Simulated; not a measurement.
# BSiH₄+ (triplet): trial inputs and their diagnosis

2 inputs are run for BSiH₄+ (triplet) as typed; the log has to tell whether the result can be used and what must change.

Method: the settings change from run to run; program: unnamed code, Gaussian basis.

16 further runs of the same task are left out: 4 that didn't finish, 12 set aside as unsound or not needed.

## (1) The system

The geometry is a PBE0/def2-TZVP stationary point (not a proven minimum) of the parent state, kept for this charge and spin.

6 atoms, charge 1, spin multiplicity 3.

Atoms are counted from 1 here; the program's logs count them from 0.

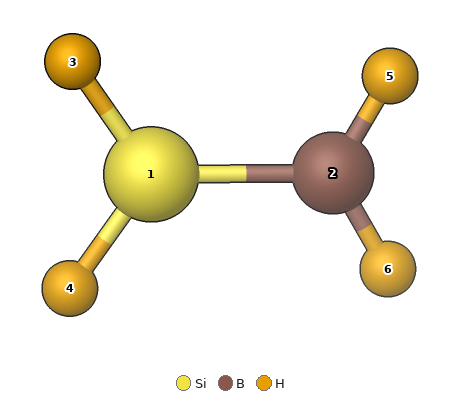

The geometry (silicon yellow, boron brown, hydrogen amber); atoms are numbered from 1 in the order of the file.

## (2) Input 1

in.yaml reads:

```yaml
crystal:
  periodic: [false, false, false]
  atoms:
    - {symbol: Si, position_ang: [0.000000, 0.000000, 0.562441]}
    - {symbol: B, position_ang: [0.000000, 0.000000, -1.359948]}
    - {symbol: H, position_ang: [0.000000, 1.218724, 1.409347]}
    - {symbol: H, position_ang: [0.000000, -1.218724, 1.409347]}
    - {symbol: H, position_ang: [0.000000, 1.037036, -1.952056]}
    - {symbol: H, position_ang: [0.000000, -1.037036, -1.952056]}
basis:
  gaussian: {orbitals: STO-3G}
total_charge: 1
magnetization: {spin_polarized: true, initial_magnetization: 3}
correlation: {method: mp2, electrons: outside_noble_gas}
```

Command:

```console
$ dft run in.yaml --threads 1 --pin off --events-out ev --progress --plain --max-ram 2393MiB
```

The program printed:

```text
Error: a molecule whose nuclei and cores have a total charge of 23 cannot have a net charge of 1 together with 3 unpaired electrons
```

Wall time 0.03 s (1 thread of AMD EPYC 7R43, shared host).

**Diagnosis.** The run was refused. The number of unpaired electrons doesn't fit the electron count. Fix: make charge and initial_magnetization agree.

## (3) Input 2

in.yaml reads:

```yaml
crystal:
  periodic: [false, false, false]
  atoms:
    - {symbol: Si, position_ang: [0.000000, 0.000000, 0.562441]}
    - {symbol: B, position_ang: [0.000000, 0.000000, -1.359948]}
    - {symbol: H, position_ang: [0.000000, 1.218724, 1.409347]}
    - {symbol: H, position_ang: [0.000000, -1.218724, 1.409347]}
    - {symbol: H, position_ang: [0.000000, 1.037036, -1.952056]}
    - {symbol: H, position_ang: [0.000000, -1.037036, -1.952056]}
basis:
  gaussian: {orbitals: cc-pVDZ}
total_charge: 1
magnetization: {spin_polarized: false, initial_magnetization: 2}
correlation: {method: sc_nevpt2, electrons: outside_noble_gas, active_space: {window: {electrons: 4, orbitals: 4}, states: [{multiplicity: 3, weights: [0]}]}}
```

Same command.

The program printed:

```text
Error: set 0 asks for 1 states and needs as many positive weights; it has [0.0]
```

Wall time 0.03 s (1 thread of AMD EPYC 7R43, shared host).

What is wrong: The run was refused. The list of states asked for (weights, spin or count) can't be met. Cure: mend what the message names.

## (4) Summary

| input | level | ended | cause | time |
| --- | --- | --- | --- | --- |
| 1 | MP2 on UHF/STO-3G | refused | the number of unpaired electrons doesn't fit the electron count | 0.03 s |
| 2 | NEVPT2(4,4)/cc-pVDZ | refused | the list of states asked for (weights, spin or count) can't be met | 0.03 s |

2 refused.
